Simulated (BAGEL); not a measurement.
# C2HF2Ge (SMILES C#[C][Ge]([F])[F]): UHF/STO-3G (density fitting with qzvpp-jkfit)

Aim: the vertical ionisation energy of C2HF2Ge at UHF/STO-3G (density fitting with qzvpp-jkfit), from 2 runs. 

Program for the calculation: BAGEL 1.2.2.

2 further runs of the same task are left out: 2 set aside as unsound or not needed.

## Step 1: Starting point

C2HF2Ge: 6 atoms, total charge 0, spin state doublet. As SMILES, `C#[C][Ge]([F])[F]`. The coordinates come from a PBE0-D4/def2-TZVP relaxation.

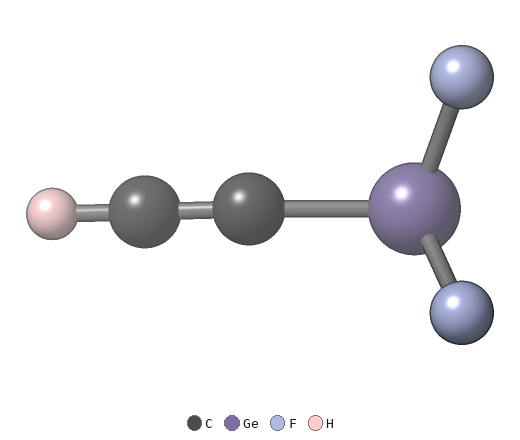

The structure, seen from a chosen angle (carbon dark grey, germanium purple, fluorine light blue, hydrogen pink).

## Step 2: The energy at UHF/STO-3G (density fitting with qzvpp-jkfit)

hf.json reads:

```json
{ "bagel" : [

{
  "title" : "molecule",
  "basis" : "sto-3g",
  "df_basis" : "qzvpp-jkfit",
  "angstrom" : true,
  "geometry" : [
    { "atom" : "C", "xyz" : [   -0.190100,    0.518400,    1.692900 ] },
    { "atom" : "C", "xyz" : [   -0.131400,    0.204200,    0.530300 ] },
    { "atom" : "Ge", "xyz" : [   -0.289600,   -0.139700,   -1.323100 ] },
    { "atom" : "F", "xyz" : [   -0.276600,   -1.850600,   -1.565100 ] },
    { "atom" : "F", "xyz" : [    1.142900,    0.424100,   -2.108200 ] },
    { "atom" : "H", "xyz" : [   -0.213200,    0.779700,    2.727000 ] }
  ]
},
{ "title" : "uhf", "nopen" : 1 },
{ "title" : "print", "file" : "orbitals.molden", "orbitals" : true }

]}
```

Run with:

```console
$ BAGEL_NUM_THREADS=1 BAGEL hf.json > hf.out
```

Log:

```text
* using 1 threads per process

  ===============================================================
  ===============================================================

  *** Geometry ***

  { "atom" : "C", "xyz" : [     -0.359237,      0.979634,      3.199117 ] },
  { "atom" : "C", "xyz" : [     -0.248310,      0.385882,      1.002122 ] },
  { "atom" : "Ge", "xyz" : [     -0.547265,     -0.263995,     -2.500297 ] },
  { "atom" : "F", "xyz" : [     -0.522698,     -3.497127,     -2.957610 ] },
  { "atom" : "F", "xyz" : [      2.159768,      0.801433,     -3.983921 ] },
  { "atom" : "H", "xyz" : [     -0.402890,      1.473419,      5.153283 ] },

  Number of auxiliary basis functions:      588

  Since a DF basis is specified, we compute 2- and 3-index integrals:
    o Being stored without compression. Storage requirement is 0.007 GB

  Number of basis functions:       39
  Number of electrons      :       63

    * METHOD: MOLECULE                             0.36

  *** Open-shell HF ***

  === Nuclear Repulsion ===
   338.4394950532

      * DIIS with orbital gradients will be used.

  === UHF iteration (sto-3g) ===
      0      -2323.01220768          0.02334649           0.11
      1      -2323.12141797          0.00628058           0.11
      2      -2323.12981366          0.00336681           0.10
      3      -2323.13150328          0.00154422           0.09
      4      -2323.13221861          0.00051577           0.07
      5      -2323.13245485          0.00013973           0.07
      6      -2323.13254887          0.00005869           0.07
      7      -2323.13260459          0.00004471           0.08
      8      -2323.13270108          0.00003700           0.07
      9      -2323.13278558          0.00003566           0.07
     10      -2323.13289105          0.00003445           0.07
     11      -2323.13309413          0.00003165           0.08
     12      -2323.13348263          0.00002580           0.07
     13      -2323.13383227          0.00001659           0.08
     14      -2323.13411803          0.00001584           0.07
     15      -2323.13411221          0.00001065           0.07
     16      -2323.13423238          0.00001179           0.07
     17      -2323.13423043          0.00000464           0.08
     18      -2323.13424208          0.00000230           0.07
     19      -2323.13424235          0.00000111           0.07
     20      -2323.13424239          0.00000073           0.07
     21      -2323.13424242          0.00000031           0.07
     22      -2323.13424244          0.00000018           0.07
     23      -2323.13424245          0.00000008           0.07
     24      -2323.13424245          0.00000006           0.07
     25      -2323.13424245          0.00000004           0.07
     26      -2323.13424245          0.00000003           0.07
     27      -2323.13424245          0.00000001           0.07
     28      -2323.13424245          0.00000000           0.07
    * SCF iteration converged.

    * S^2 (UHF) is 0.9418

    * Permanent dipole moment:
           (    0.583974,    -0.383236,    -0.079572) a.u.

    * METHOD: UHF                                  2.41

    * METHOD: PRINT                                0.00

  ===============================================================
```

It took 3.3 s on 1 thread of Intel Xeon 6975P-C (Granite Rapids), shared host; peak memory 0.088 GiB.

## Step 3: The singlet cation at the same level

hf.json: that of step 2 with these lines changed.

```diff
@@ -16,3 +16,3 @@
 },
-{ "title" : "uhf", "nopen" : 1 },
+{ "title" : "hf", "charge" : 1 },
 { "title" : "print", "file" : "orbitals.molden", "orbitals" : true }
```

Run with:

```console
$ BAGEL_NUM_THREADS=1 BAGEL hf.json > hf.out
```

Log:

```text
* using 1 threads per process

  ===============================================================
  ===============================================================

  *** Geometry ***

  { "atom" : "C", "xyz" : [     -0.359237,      0.979634,      3.199117 ] },
  { "atom" : "C", "xyz" : [     -0.248310,      0.385882,      1.002122 ] },
  { "atom" : "Ge", "xyz" : [     -0.547265,     -0.263995,     -2.500297 ] },
  { "atom" : "F", "xyz" : [     -0.522698,     -3.497127,     -2.957610 ] },
  { "atom" : "F", "xyz" : [      2.159768,      0.801433,     -3.983921 ] },
  { "atom" : "H", "xyz" : [     -0.402890,      1.473419,      5.153283 ] },

  Number of auxiliary basis functions:      588

  Since a DF basis is specified, we compute 2- and 3-index integrals:
    o Being stored without compression. Storage requirement is 0.007 GB

  Number of basis functions:       39
  Number of electrons      :       63

    * METHOD: MOLECULE                             0.32

  *** RHF ***

  === Nuclear Repulsion ===
   338.4394950532

      * DIIS with orbital gradients will be used.

  === RHF iteration (sto-3g) ===
      0      -2322.72841911          0.01570964           0.05
      1      -2322.85960992          0.00839063           0.05
      2      -2322.88763971          0.00210150           0.05
      3      -2322.88997751          0.00099707           0.05
      4      -2322.89078249          0.00026584           0.05
      5      -2322.89088708          0.00009601           0.04
      6      -2322.89090251          0.00003926           0.04
      7      -2322.89090528          0.00001829           0.04
      8      -2322.89090591          0.00000772           0.04
      9      -2322.89090599          0.00000445           0.04
     10      -2322.89090600          0.00000173           0.04
     11      -2322.89090601          0.00000079           0.04
     12      -2322.89090601          0.00000038           0.04
     13      -2322.89090601          0.00000016           0.04
     14      -2322.89090601          0.00000008           0.04
     15      -2322.89090601          0.00000006           0.04
     16      -2322.89090601          0.00000003           0.04
     17      -2322.89090601          0.00000001           0.04
     18      -2322.89090601          0.00000001           0.04
    * SCF iteration converged.

    * Permanent dipole moment:
           (    1.131939,    -0.759128,    -0.221734) a.u.

    * METHOD: HF                                   0.93

    * METHOD: PRINT                                0.00

  ===============================================================
```

It took 1.6 s on 1 thread of Intel Xeon 6975P-C (Granite Rapids), shared host; peak memory 0.088 GiB.

## Step 4: Results

Level: UHF/STO-3G (density fitting with qzvpp-jkfit).

| quantity | value |
| --- | --- |
| doublet C2HF2Ge: total energy | -2323.13424 Eh |
| doublet C2HF2Ge: dipole moment | 1.79 D |
| doublet C2HF2Ge: ⟨S²⟩ | 0.942 |
| singlet cation: total energy | -2322.89091 Eh |
| singlet cation: HOMO energy | -15.53 eV |
| singlet cation: LUMO energy | -5.95 eV |
| singlet cation: HOMO–LUMO gap | 9.58 eV |
| vertical ionisation energy (to the singlet cation) | 6.622 eV |

In words: The vertical ionisation energy comes to 6.62 eV (639 kJ/mol). Only the singlet of the ionised species was computed; a triplet could lie lower. In a minimal basis such a difference can be off by several eV, whatever the method. ⟨S²⟩ (doublet C2HF2Ge) is 0.94 where a pure doublet has 0.75: the reference is spin-contaminated.
